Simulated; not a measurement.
## H-SiSi-F chair monolayer in a perpendicular field

What dipole does a perpendicular field induce in the H-SiSi-F chair monolayer, and does the gap follow? A positive field points along +c.

Program: an electronic-structure code. Level of theory: plane-wave DFT, PBE-D3(BJ), built-in PAW. Results are calculated unless marked as measured.

**1. Starting point**

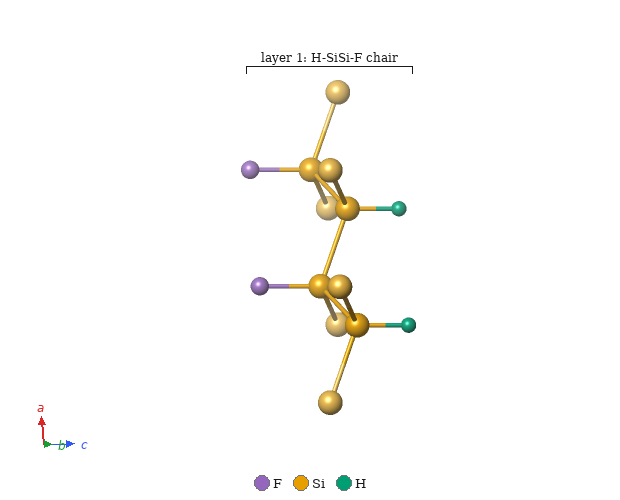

Start, viewed from the side, with the c axis across the page; fluorine purple, silicon orange, hydrogen teal. 2×1×1 cells are drawn. Some periodic images of atoms are drawn too.

The cell holds 4 atoms: 1 F, 2 Si and 1 H. Its edges and angles: a = 3.663 Å, b = 3.663 Å, c = 38.640 Å, α = 90.0°, β = 90.0°, γ = 120.0°. Vacuum lies along c.

**2. Relaxing the slab**

The starting cell is a guess, so the in-plane lattice and the atoms are relaxed first, with the slab cut off from its images along the normal.

input.yaml reads:

```yaml
crystal:
  lattice:
    - [3.663, 0.0, 0.0]
    - [-1.8315, 3.1722510541, 0.0]
    - [0.0, 0.0, 38.6399999995]
  atoms:
    - { symbol: F, position: [0.6666666667, 0.3333333333, 0.450310559] }
    - { symbol: Si, position: [0.6666666667, 0.3333333333, 0.4937888199] }
    - { symbol: Si, position: [0.3333333333, 0.6666666667, 0.5129399586] }
    - { symbol: H, position: [0.3333333333, 0.6666666667, 0.549689441] }
  periodic: [true, true, false]
kpoints:
  mp_grid: { grid: [12, 12, 1] }
hamiltonian:
  xc: pbe
  dispersion: d3bj
scf:
  occupations: { method: fermi_dirac, width: 0.05 }
  convergence: { dr2_threshold: 1.0e-09 }
relax:
  f_tol: 0.004
  max_steps: 90
  cell: {}
output:
  write_potential: true
  write_density: true
  volumetric_format: npy
```

Started as:

```bash
$ dft run input.yaml --threads 2 --pin off --max-ram 3072MiB --backend cpu --events-out ev --progress --plain --runs-dir out
```

Numbers of over 12 decimals in the logs are rounded to 6 here.

What it wrote:

```text
Warning: relax.cell: scf.convergence.dr2_threshold = 1e-9 eV is looser than the 2.08827558543e-10 eV advised for a relaxation that steers and ends on the stress (1e-10 eV for each atom of the cell: 4, times the square of relax.cell.stress_2d_tol = 0.05 N/m over 13.8 Å (the atoms' height at the walk's start and 5 Å past either face), 3.613e-2 GPa, over a crystal's default 0.05). What an SCF threshold leaves in a stress goes as its square root, and in the free energy as the threshold itself, and one threshold admits the most on a small cell: [figures from the program's tests cut] Set scf.convergence.dr2_threshold to 2.08827558543e-10 eV or tighter. [rest of the remark cut]
Engine: dft, x86_64-unknown-linux-gnu
Pseudopotentials: kind: paw
Pseudopotential: F, paw, valence charge 7, recommended cutoff 420 eV (normal), F.paw
Pseudopotential: Si, paw, valence charge 4, recommended cutoff 420 eV (normal), Si.paw
Pseudopotential: H, paw, valence charge 1, recommended cutoff 420 eV (normal), H.paw
Functional definition: PBE
  parameter kappa = 0.804
  parameter beta = 0.066725
  exchange = pbe_x(kappa = kappa, mu = beta*pi^2/3)
  correlation = pbe_c(beta = beta)
Crystal: 4 atoms, lattice volume = 448.995 Å³
Basis set: ecut = 420 eV, 8697 PW (Γ), exchange–correlation on 50×50×540 points (8 copies of the dense FFT grid, shifted against one another)
Bands: 12, of which v1, the nominal top of the filled ones, is band 8 counted from 1 (7 counted from 0)
Symmetry: 6 space group operations
Space group: P3m1 (ITA 156), of the structure as read, at distance tolerance 7.7e-5 Å
k-points: 19 of 144 (time reversal used)
Non-local potential: F, projectors of the file, l = 0: 2, l = 1: 2, l = 2: 1
Non-local potential: Si, projectors of the file, l = 0: 2, l = 1: 2, l = 2: 2
Non-local potential: H, projectors of the file, l = 0: 2, l = 1: 1
PAW form: soft (Blöchl's): semilocal exchange-correlation on the pseudo side does not see the compensation charge
PAW one-centre angular grid: F, 110 points (default); XC on 64 Gauss nodes
PAW one-centre angular grid: Si, 110 points (default); XC on 64 Gauss nodes
PAW one-centre angular grid: H, 110 points (default); XC on 64 Gauss nodes
Initial density: superposition of atomic densities (neutral atoms: chi_scale 0, normalization atom), corrected by the library's trained network
Initial wavefunctions: pseudopotential atomic-orbital guess
Functional: x = pbe(κ = 0.804, μ = 0.219515), c = pbe(β = 0.066725)
SCF iter   1: F=—  HF=-2096.458920 eV  |F-HF|=—  |Δ(HF+E_count)|=         —  Δρ=1.43e-3  dr2=3.06e-2  ethr=1.77e-3  ⟨swp⟩=12.6  Hψ=2567  notcnv=0
preconditioner: auto → Resta (q_TF=auto, 1.565 Å⁻¹)  ε∞=1.5  [insulator: Δε(μ)=1.538 eV  Ē_g=9.247 eV  σ=0.050 eV  W_gap=1.00  n_scr=18 (ndim 8)  ℏωp=6.6 eV  f_vac=0.829  D(μ)=0.00/eV (n_scr^D=0)  ε∞_Penn≈1.5  vacuum switching on, ρ_ref=6.2e-3 e/Å³]
SCF iter   2: F=—  HF=-2096.456751 eV  |F-HF|=—  |Δ(HF+E_count)|=   2.17e-3  Δρ=9.84e-4  dr2=1.37e-2  ethr=1.92e-4  ⟨swp⟩=4.6  Hψ=679  notcnv=0
SCF iter   3: F=—  HF=-2096.454618 eV  |F-HF|=—  |Δ(HF+E_count)|=   2.13e-3  Δρ=4.37e-4  dr2=1.03e-3  ethr=8.56e-5  ⟨swp⟩=3.5  Hψ=425  notcnv=0
SCF iter   4: F=—  HF=-2096.455185 eV  |F-HF|=—  |Δ(HF+E_count)|=   5.67e-4  Δρ=1.41e-4  dr2=1.08e-4  ethr=6.45e-6  ⟨swp⟩=2.9  Hψ=485  notcnv=0
SCF iter   5: F=—  HF=-2096.455342 eV  |F-HF|=—  |Δ(HF+E_count)|=   1.57e-4  Δρ=4.68e-5  dr2=9.11e-6  ethr=6.72e-7  ⟨swp⟩=2.6  Hψ=457  notcnv=0
SCF iter   6: F=—  HF=-2096.455345 eV  |F-HF|=—  |Δ(HF+E_count)|=   2.70e-6  Δρ=1.89e-5  dr2=1.21e-6  ethr=5.70e-8  ⟨swp⟩=3.1  Hψ=515  notcnv=0
SCF iter   7: F=—  HF=-2096.455350 eV  |F-HF|=—  |Δ(HF+E_count)|=   5.02e-6  Δρ=2.70e-6  dr2=2.53e-8  ethr=7.55e-9  ⟨swp⟩=2.8  Hψ=444  notcnv=0
SCF iter   8: F=—  HF=-2096.455350 eV  |F-HF|=—  |Δ(HF+E_count)|=   1.24e-7  Δρ=6.68e-7  dr2=1.10e-9  ethr=1.58e-10  ⟨swp⟩=2.7  Hψ=422  notcnv=0
SCF iter   9: F=-2096.455350 eV  HF=-2096.455350 eV  |F-HF|=3.87e-11  |Δ(HF+E_count)|=   4.93e-9  Δρ=9.39e-8  dr2=2.60e-11  ethr=6.25e-12  ⟨swp⟩=11.5  Hψ=1788  notcnv=0
SCF 1 converged in 9 iterations: F = -2096.455350 eV  dr2 = 2.60e-11
  greatest PAW one-centre occupation: 0.932 electrons in one spin orbital (limit 2), on the F atom at site 0 (counted from 0), in its partial waves of l = 0
relax step   1: F+E_penalty+E_count = -2096.45535000 eV  Δ(F+E_penalty+E_count) = +0.000e0 eV  max|allowed force component| = 2.359e0 eV/Å  Δτ_max = 0.0000 Å  P = +6.269 N/m  Ω = 448.995 Å³  fix = [c, alpha, beta]  reactions: c +0.000 N/m  (9 SCF iters, accepted)
Crystal: 4 atoms, lattice volume = 476.290 Å³
Basis set: ecut = 420 eV, 9321 PW (Γ), exchange–correlation on 50×50×540 points (8 copies of the dense FFT grid, shifted against one another)
Initial density: handed on by an earlier stage of this run
Initial wavefunctions: those handed on with the density
iter 1 solved again at ethr=1.77e-4 eV; its pass at ethr=3.10e-3 eV (dr2=2.83e-2 eV) is discarded
SCF iter   1: F=—  HF=-2096.731870 eV  |F-HF|=—  |Δ(HF+E_count)|=         —  Δρ=2.33e-3  dr2=2.90e-2  ethr=1.77e-4  ⟨swp⟩=2.2  Hψ=2315  notcnv=0
preconditioner: auto → Resta (q_TF=auto, 1.550 Å⁻¹)  ε∞=1.5  [insulator: Δε(μ)=1.593 eV  Ē_g=9.202 eV  σ=0.050 eV  W_gap=1.00  n_scr=18 (ndim 8)  ℏωp=6.4 eV  f_vac=0.833  D(μ)=0.00/eV (n_scr^D=0)  ε∞_Penn≈1.5  vacuum switching on, ρ_ref=6.1e-3 e/Å³]
SCF iter   2: F=—  HF=-2096.723889 eV  |F-HF|=—  |Δ(HF+E_count)|=   7.98e-3  Δρ=1.02e-3  dr2=4.61e-3  ethr=1.77e-4  ⟨swp⟩=3.3  Hψ=481  notcnv=0
SCF iter   3: F=—  HF=-2096.723141 eV  |F-HF|=—  |Δ(HF+E_count)|=   7.48e-4  Δρ=1.62e-4  dr2=2.22e-4  ethr=2.88e-5  ⟨swp⟩=2.8  Hψ=470  notcnv=0
SCF iter   4: F=—  HF=-2096.723156 eV  |F-HF|=—  |Δ(HF+E_count)|=   1.47e-5  Δρ=7.87e-5  dr2=1.10e-4  ethr=1.39e-6  ⟨swp⟩=2.8  Hψ=426  notcnv=0
SCF iter   5: F=—  HF=-2096.723144 eV  |F-HF|=—  |Δ(HF+E_count)|=   1.20e-5  Δρ=4.23e-5  dr2=6.49e-6  ethr=6.85e-7  ⟨swp⟩=1.8  Hψ=272  notcnv=0
SCF iter   6: F=—  HF=-2096.723209 eV  |F-HF|=—  |Δ(HF+E_count)|=   6.54e-5  Δρ=2.32e-5  dr2=2.31e-6  ethr=4.06e-8  ⟨swp⟩=2.7  Hψ=448  notcnv=0
SCF iter   7: F=—  HF=-2096.723209 eV  |F-HF|=—  |Δ(HF+E_count)|=   6.90e-7  Δρ=4.64e-6  dr2=8.41e-8  ethr=1.44e-8  ⟨swp⟩=2.7  Hψ=426  notcnv=0
SCF iter   8: F=—  HF=-2096.723215 eV  |F-HF|=—  |Δ(HF+E_count)|=   6.78e-6  Δρ=1.16e-6  dr2=4.01e-9  ethr=5.26e-10  ⟨swp⟩=2.6  Hψ=428  notcnv=0
SCF iter   9: F=-2096.723215 eV  HF=-2096.723215 eV  |F-HF|=1.26e-10  |Δ(HF+E_count)|=   1.16e-9  Δρ=2.55e-7  dr2=1.36e-10  ethr=6.25e-12  ⟨swp⟩=11.4  Hψ=1784  notcnv=0
[...]
relax step   5: F+E_penalty+E_count = -2096.79709468 eV  Δ(F+E_penalty+E_count) = -3.269e-3 eV  max|allowed force component| = 1.041e-2 eV/Å  Δτ_max = 0.0148 Å  P = -0.077 N/m  Ω = 503.650 Å³  energy of the carried Pulay correction = -1.179e-2 eV  fix = [c, alpha, beta]  reactions: c -0.000 N/m  (8 SCF iters, accepted)
relax step   6: F+E_penalty+E_count = -2096.79737954 eV  Δ(F+E_penalty+E_count) = -2.849e-4 eV  max|allowed force component| = 5.730e-3 eV/Å  Δτ_max = 0.0017 Å  P = -0.010 N/m  Ω = 502.689 Å³  energy of the carried Pulay correction = -1.159e-2 eV  fix = [c, alpha, beta]  reactions: c -0.000 N/m  (6 SCF iters, accepted)
relax step   7: F+E_penalty+E_count = -2096.79740671 eV  Δ(F+E_penalty+E_count) = -2.718e-5 eV  max|allowed force component| = 2.512e-4 eV/Å  Δτ_max = 0.0002 Å  P = -0.001 N/m  Ω = 502.566 Å³  energy of the carried Pulay correction = -1.157e-2 eV  fix = [c, alpha, beta]  reactions: c -0.000 N/m  (5 SCF iters, accepted)
relax step   8: F+E_penalty+E_count = -2096.82365177 eV  Δ(F+E_penalty+E_count) = -2.625e-2 eV  max|allowed force component| = 6.744e-3 eV/Å  Δτ_max = 0.0000 Å  P = +0.398 N/m  Ω = 502.566 Å³  fix = [c, alpha, beta]  reactions: c +0.000 N/m  stress off target by 3.98e-1 N/m on what of the cell is left free  SCF on the basis re-selected at this cell (its energy is not comparable with the rows above)  (8 SCF iters)
relax step   9: F+E_penalty+E_count = -2096.82449120 eV  Δ(F+E_penalty+E_count) = -8.394e-4 eV  max|allowed force component| = 2.301e-3 eV/Å  Δτ_max = 0.0034 Å  P = +0.096 N/m  Ω = 506.856 Å³  energy of the carried Pulay correction = -8.711e-4 eV  fix = [c, alpha, beta]  reactions: c +0.000 N/m  (7 SCF iters, accepted)
relax step  10: F+E_penalty+E_count = -2096.82430580 eV  Δ(F+E_penalty+E_count) = +1.854e-4 eV  max|allowed force component| = 5.563e-4 eV/Å  Δτ_max = 0.0011 Å  P = +0.002 N/m  Ω = 508.240 Å³  energy of the carried Pulay correction = -1.166e-3 eV  fix = [c, alpha, beta]  reactions: c +0.000 N/m  (7 SCF iters, accepted)
iter 1 solved again at ethr=1.19e-6 eV; its pass at ethr=3.10e-3 eV (dr2=1.90e-4 eV) is discarded
SCF iter   1: F=—  HF=-2096.824863 eV  |F-HF|=—  |Δ(HF+E_count)|=         —  Δρ=3.27e-5  dr2=5.55e-7  ethr=1.19e-6  ⟨swp⟩=4.6  Hψ=3351  notcnv=0
eigensolver tolerance schedule: the retry pair's looser diagonalisation over-reported the residual by 340.67 of it (diagonalisation noise at 0.15 of the residual, at the tolerance the schedule requests for it); recorded, not acted on — ethr = c·dr2/N_el stays at c = 1.0e-1
preconditioner: auto → Resta (q_TF=auto, 1.533 Å⁻¹)  ε∞=1.4  [insulator: Δε(μ)=1.653 eV  Ē_g=9.286 eV  σ=0.050 eV  W_gap=1.00  n_scr=18 (ndim 8)  ℏωp=6.2 eV  f_vac=0.832  D(μ)=0.00/eV (n_scr^D=0)  ε∞_Penn≈1.4  vacuum switching on, ρ_ref=6.3e-3 e/Å³]
SCF iter   2: F=—  HF=-2096.825310 eV  |F-HF|=—  |Δ(HF+E_count)|=   4.47e-4  Δρ=1.50e-5  dr2=1.40e-7  ethr=3.47e-9  ⟨swp⟩=3.4  Hψ=544  notcnv=0
SCF iter   3: F=—  HF=-2096.825454 eV  |F-HF|=—  |Δ(HF+E_count)|=   1.44e-4  Δρ=5.84e-6  dr2=4.71e-8  ethr=8.72e-10  ⟨swp⟩=2.3  Hψ=382  notcnv=0
SCF iter   4: F=—  HF=-2096.825487 eV  |F-HF|=—  |Δ(HF+E_count)|=   3.34e-5  Δρ=1.54e-6  dr2=1.63e-8  ethr=2.95e-10  ⟨swp⟩=2.3  Hψ=398  notcnv=0
iter 5 met the thresholds in force, and the SCF goes on: an eigenvalue changes by 12.60 meV, over its tolerance of 1.10 meV (output.eigenvalues, Limitations)
SCF iter   5: F=-2096.825490 eV  HF=-2096.825489 eV  |F-HF|=5.49e-7  |Δ(HF+E_count)|=   1.76e-6  Δρ=4.48e-7  dr2=4.25e-10  ethr=6.25e-12  ⟨swp⟩=13.7  Hψ=2153  notcnv=0
SCF iter   6: F=-2096.825490 eV  HF=-2096.825490 eV  |F-HF|=1.32e-7  |Δ(HF+E_count)|=   4.17e-7  Δρ=1.20e-7  dr2=3.53e-11  ethr=2.65e-12  ⟨swp⟩=8.2  Hψ=1549  notcnv=0
SCF 11 converged in 6 iterations: F = -2096.825490 eV  dr2 = 3.53e-11
relax step  11: F+E_penalty+E_count = -2096.82548967 eV  Δ(F+E_penalty+E_count) = -1.184e-3 eV  max|allowed force component| = 7.221e-4 eV/Å  Δτ_max = 0.0000 Å  P = +0.009 N/m  Ω = 508.240 Å³  fix = [c, alpha, beta]  reactions: c +0.000 N/m  stress off target by 9.15e-3 N/m on what of the cell is left free  SCF on the basis re-selected at this cell (its energy is not comparable with the rows above)  (6 SCF iters)
basis re-selected at this cell: Δ(F+E_penalty+E_count) = -1.184e-3 eV, ΔP = +0.007 N/m vs the last step (what re-selecting the basis moved, of the pressure what is left beyond the Pulay correction that the steps carried, after the strain that the cell walked since its last selection, with what the two solves' SCF thresholds leave and, on support functions, any second-order correction that the steps lacked; it is no m [...]
WARN: The output density's exchange-correlation potential varies sharply where the density is thin. Do not read a vacuum level from v_tot or v_xc, or from such a field of the output density. On a cell that repeats whose density bears no net charge and no dipole along the vacuum's axis use v_es (v_loc + v_h of the components); under efield.dipole_correction with no amplitude use v_es + v_field, which holds any externa [...]
SCF converged after 6 iterations
an eigenvalue changed by more than its tolerance at an iteration that met the thresholds in force, so the SCF went on 1 time: the last check found none over its tolerance
Free energy (F): -2096.825490 eV
Harris-Foulkes:  -2096.825490 eV  (|F-HF|=1.32e-7)
Internal energy: -2096.825490 eV  (E = F + TS)
E sigma→0 (E₀):  -2096.825490 eV
Fermi energy:    -4.969821 eV
--- Per-component energies (eV) ---
  E_band       = -211.015173
  E_kinetic    = 301.080938
  E_local      = -15316.813076  (includes V_loc(G=0)·N_el)
  E_nonlocal   = 126.229342
  E_hartree    = 7478.220422
  E_xc         = -198.395056
  E_vxc        = -206.245276  (∫ρ·V_xc dr)
  E_paw        = -1226.649231  (= ΣΔE_a)
  E_vpaw       = -71.709063  (= ΣTr[D̂ρ^β])
  E_aug_tail   = 0.000850  (compensation charges beyond the density's cutoff)
  E_ewald      = 6739.868730
  E_disp       = -0.368410  (pairwise vdW)
  E_smearing   = -0.000000  (= −TS)
  E_closure    = -0.000000  (closes the sum)
  Σ components = -2096.825490   (vs F -2096.825490, Δ=0.00e0)
--- Forces (eV/Å), atoms counted from 1 ---
  atom   1  F     -0.00000000     0.00000000    -0.00073279
  atom   2  Si    -0.00000000    -0.00000000     0.00043955
  atom   3  Si     0.00000000     0.00000000    -0.00018716
  atom   4  H      0.00000000     0.00000000     0.00043746
  max |Σ_I F_I| component: 4.29e-5 eV/Å
--- 2D stress c σ (N/m, compression-positive) ---
        0.009145       0.000000       0.000000
        0.000000       0.009145      -0.000000
        0.000000      -0.000000       0.000000
  P = ½ c Tr σ = 0.0091 N/m
--- Band table (eV; the first three rows and the last of 19) ---
  k-point 0: bands = [... 4 lower, -10.6307, -9.8505, -5.8177, -5.8177, -4.1644, -2.0338, -1.9581, -1.9581]
  k-point 1: bands = [... 4 lower, -10.6402, -9.8238, -6.4167, -5.9560, -3.8094, -2.1097, -1.7342, -1.6687]
  k-point 2: bands = [... 4 lower, -10.6664, -9.7866, -7.4182, -6.2684, -3.4965, -2.2799, -1.1906, -0.9155]
  k-point 18: bands = [... 4 lower, -10.8673, -10.8038, -8.7023, -8.5232, -2.1234, -1.0082, -0.3854, 0.7703]
  the weakly bound empty levels are not read free of the cell's end (no_gap_told)
--- Relaxed structure (9 steps of the walk, 8 accepted, 2 SCFs on fresh bases) ---
  F+E_penalty+E_count = -2096.82548967 eV   max|allowed force component| = 7.221e-4 eV/Å   (the final SCF, on the basis selected at the relaxed cell)
  cell:  # Å, volume = 508.2403 Å³
    - [3.897182, 0, 0]
    - [-1.948591, 3.375059, 0]
    - [0, 0, 38.6399999995]
  atoms:
    - { symbol: F, position: [0.666667, 0.333333, 0.451269] }
    - { symbol: Si, position: [0.666667, 0.333333, 0.493225] }
    - { symbol: Si, position: [0.333333, 0.666667, 0.511666] }
    - { symbol: H, position: [0.333333, 0.666667, 0.550569] }
```

It took 47 s on 2 threads of Intel Xeon Platinum 8375C at 2.90GHz (Ice Lake), shared host; peak memory 0.69 GiB.

Relaxation path:

```
step  energy less that of the first step (eV)  largest force component (eV/Å)  volume (Å³)
   1                                   0.0000                          2.3587       449.00
   2                                  -0.2679                          1.2599       476.29
   3                                  -0.3385                          0.1680       501.51
   4                                  -0.3381                          0.2620       501.90
   5                                  -0.3417                          0.0104       503.65
   6                                  -0.3420                          0.0057       502.69
   7                                  -0.3421                          0.0003       502.57
  8*                                  -0.3683                          0.0067       502.57
   9                                  -0.3691                          0.0023       506.86
  10                                  -0.3690                          0.0006       508.24
 11*                                  -0.3701                          0.0007       508.24
```

Relaxation steps marked * repeat the geometry before them on a plane-wave basis chosen anew for their cell, so energy and pressure can jump there. Relaxation step 4 was tried and not accepted.

Forces are held to the 6 operations that the run works with; a distortion that breaks them can't arise in this run.

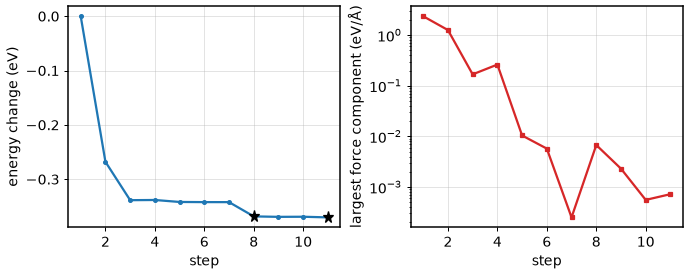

Energy and largest force along the relaxation. Stars mark steps on a basis chosen anew.

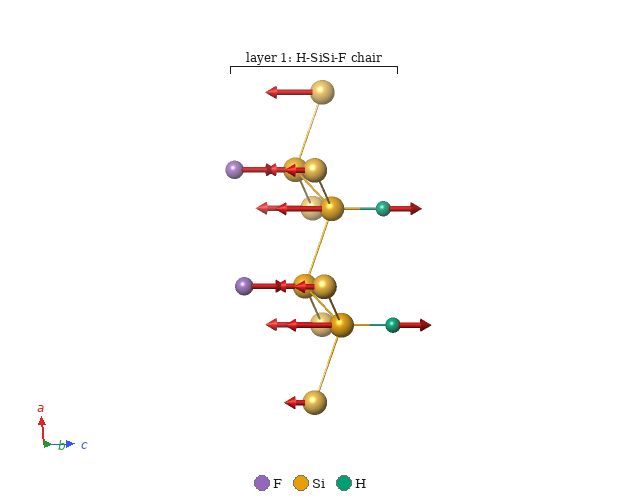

Displacements in the relaxation, exaggerated, measured against the changing cell; the longest in the cell stands for 0.05 Å. 2×1×1 cells are drawn. Some periodic images of atoms are drawn too.

```
cell as run  before  after  change
      a (Å)   3.663  3.897  +6.4 %
      b (Å)   3.663  3.897  +6.4 %
```

The atoms that moved most (Å, along periodic axes as changes of fractional coordinates times the final cell, across vacuum about the mean position):

```
atom     dx     dy      dz  length
 Si3  0.000  0.000  -0.049   0.049
  F1  0.000  0.000   0.037   0.037
  H4  0.000  0.000   0.034   0.034
 Si2  0.000  0.000  -0.022   0.022
```

Final coordinates:

```cif
data_structure
_symmetry_space_group_name_H-M 'P 1'
_symmetry_Int_Tables_number 1
_cell_length_a 3.8972
_cell_length_b 3.8972
_cell_length_c 38.6400
_cell_angle_alpha 90.000
_cell_angle_beta 90.000
_cell_angle_gamma 120.000
_cell_volume 508.24
loop_
_atom_site_label
_atom_site_type_symbol
_atom_site_fract_x
_atom_site_fract_y
_atom_site_fract_z
_atom_site_occupancy
F1 F 0.66667 0.33333 0.45127 1
Si2 Si 0.66667 0.33333 0.49322 1
Si3 Si 0.33333 0.66667 0.51167 1
H4 H 0.33333 0.66667 0.55057 1
```

The lattice constant a goes from 3.663 to 3.897 Å.

[end of part 1 of 2]

[Logs are printed without paths, hosts, clocks, repeated set-up lines and the standing remarks that a program may print on its own settings, such as how far it seeks lower states.]

[Hosts, paths, dates, database ids (printed as entryN), source tags and the programs' standing remarks are cut or masked in the printed files.]

[Maps of the electrostatic potential energy from the program leave out the sawtooth potential of an applied field or a dipole correction, so their vacuum need not be flat; planar profiles and work functions include it.]
